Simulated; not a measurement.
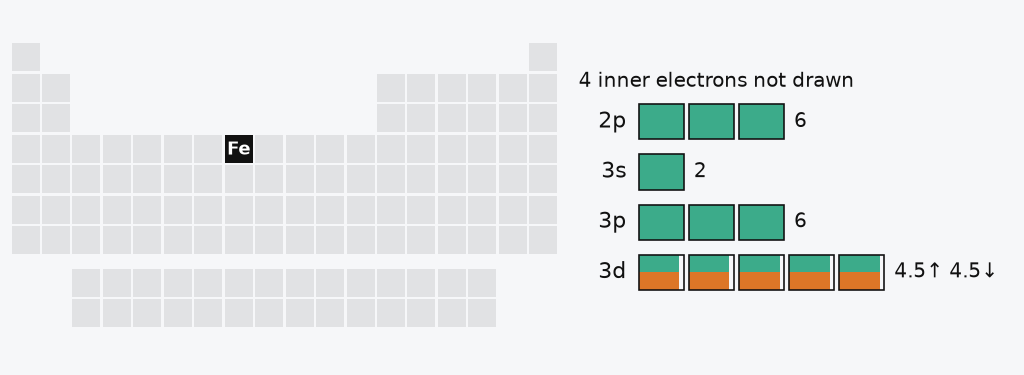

Fig. 1: Left, the place of iron in the periodic table; right, the outer shells as the input fills them: a box for each of the 2l + 1 orbitals, shaded by the share of the shell that is filled, up spin in the upper half and down spin in the lower, with the electron count at the right.

# Fe⁻: atomic calculation

System: Fe⁻, configuration [Ar] 3d4.5 3d4.5.
Method: scalar-relativistic Kohn-Sham, PBEsol, spin-polarised, spherical densities, point nucleus (a radial solver).

What the run reported:

- outcome: not converged
- total energy: −1271.0749 hartree
- kinetic energy: 1290.4157 hartree
- electron–nucleus energy: −3068.9868 hartree
- Hartree energy: 562.878700 hartree
- exchange–correlation energy: −55.382553 hartree
- SCF iterations: 170
- hardware: 1 CPU thread, shared host
- wall time: 1.5 s

What went wrong:

The run did not meet its convergence test in 170 iterations, so its last values are not results.

Input file:
```
Z 26
configuration [Ar] 3d4.5 3d4.5
relativity scalar-relativistic
functional pbe_sol,pbe_sol
spin polarised
nucleus point
c 137.035999084
```

Energies in input and log are in hartree, lengths in bohr.

Output:
```
1s      1   1.0000        -256.61661224
2s      1   1.0000         -29.73266208
2p      1   3.0000         -25.29522753
3s      1   1.0000          -3.11119420
3p      1   3.0000          -1.87567935
3d      1   4.5000           0.00113874
1s      2   1.0000        -256.61661224
2s      2   1.0000         -29.73266208
2p      2   3.0000         -25.29522753
3s      2   1.0000          -3.11119420
3p      2   3.0000          -1.87567935
3d      2   4.5000           0.00113874
Etot -1271.0748780309837
Ekin 1290.4157366492955
Encl -3068.9867613914475
Eh 562.878699730245
Exc -55.38255301907646
err 0.6354781154783752
it 170
```
